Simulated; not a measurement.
Single-point calculation, with input and output: Sn$_{2}$SO$_{2}$

Sn$_{2}$SO$_{2}$ (slab, 5 atoms in the cell), set up with DFT, PBE, dispersion d3bj, plane waves, PAW, PAW set soft_1.

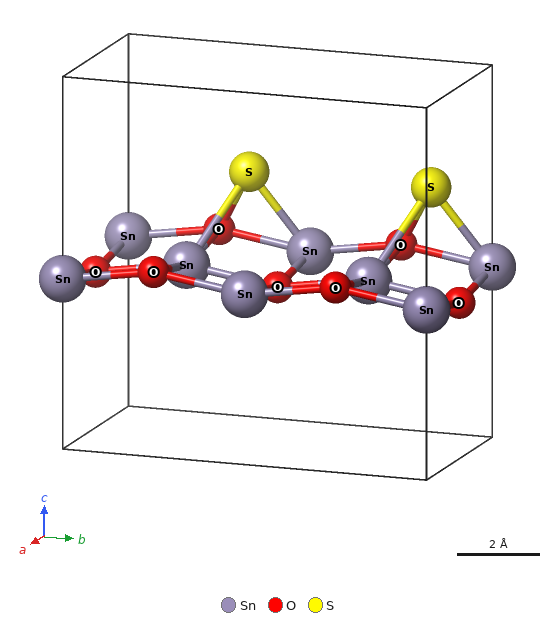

The structure as given in the input (ball-and-stick view of the 1 × 2 repeat of the cell, with the vacuum cut short, seen slightly off an axis).

**Input file**
```yaml
crystal:
  lattice:
    - [4.7229739065, 0.0, 0.0]
    - [0.0, 4.7229739065, 0.0]
    - [0.0, 0.0, 16.2274797688]
  atoms:
    - { symbol: Sn, position: [0.0, 0.0, 0.2689105115] }
    - { symbol: Sn, position: [0.5, 0.5, 0.2689105115] }
    - { symbol: O, position: [0.0, 0.5, 0.2913255685] }
    - { symbol: O, position: [0.5, 0.0, 0.2464954544] }
    - { symbol: S, position: [0.1, 0.7, 0.3914836974], spin: 2.0 }
basis:
  ecutwfc: 420
kpoints:
  mp_grid: { grid: [6, 6, 1] }
hamiltonian:
  xc: pbe
  pseudopotentials: { kind: paw, paw: { folder: soft_1 } }
  dispersion: d3bj
scf:
  occupations: { method: gaussian, width: 0.05 }
  max_iter: 50
output:
  forces: true
  eigenvalues: true
magnetization:
  spin_polarized: [1, 2]
efield:
  axis: 3
  dipole_correction: true
  ramp_width: 0.04
```

Run on 1 thread of Arm Neoverse V2, 24 GiB of memory available, shared host.

Command:
```bash
dft run input.yaml --threads 1 --pin off --max-ram 3072MiB --backend cpu --events-out ev --progress --plain --runs-dir out
```

**The program's output**
```
Error: YAML parse error: error: line 27 column 19: expected string scalar
  --> <input>:27:19
   |
25 |   eigenvalues: true
26 | magnetization:
27 |   spin_polarized: [1, 2]
   |                   ^ expected string scalar
28 | efield:
29 |   axis: 3
   |
```

**What the run reported**

```tsv
quantity	value
outcome	refused by the program
```

**What went wrong**

The input was spoiled on purpose: a value of the wrong type (`magnetization.spin_polarized`). The program refused the input: “YAML parse error: error: line 27 column 19: expected string scalar --> <input>:27:19 | 25 | eigenvalues: true 26 | magnetization: 27 | spin_polarized: [1, 2] | ^ expected string scalar 28 | efield: 29 | axis: 3 |”

Cost: the run behind this (5 atoms in its input) lasted 0.02 s of wall time on one thread of Arm Neoverse V2. The machine was shared with other jobs. The program was a development build.
